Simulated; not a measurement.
# CO on Ag(111): the work function

The potential energy of an electron, averaged over planes parallel to the surface, for a clean slab of Ag(111) and one with CO on its upper face (PBEsol). Zero is each slab's Fermi level.

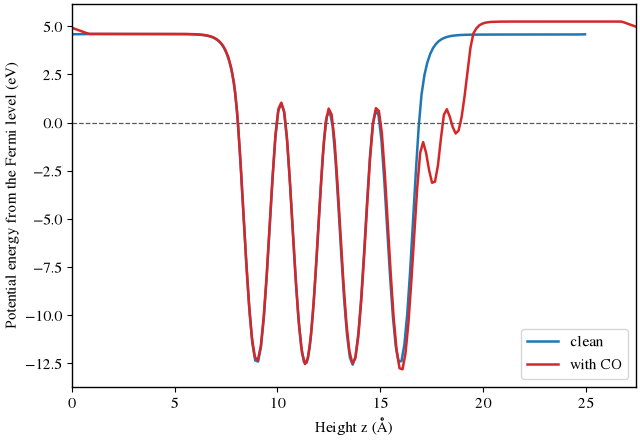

The layer holds 0.5 CO for each atom of the metal's top layer. CO raises the work function of the covered face from 4.57 to 5.24 eV; the bare lower face of the same slab stays at 4.60 eV. A rise means that the layer carries a dipole with its negative end outwards. The slopes at the cell's edges are the counter-step of the dipole correction.

Values given without a source come from calculations.

Run times and hardware (PBEsol, cutoff 420 eV), all on 4 threads of Arm Neoverse V1, shared host:

| run | formula | atoms | k-mesh | wall time |
| --- | --- | --- | --- | --- |
| relaxation of atoms | Ag | 4 | 12×12×1 | 11 s |
| relaxation of atoms and DOS | Ag8CO | 20 | 6×6×1 | 7.7 min |
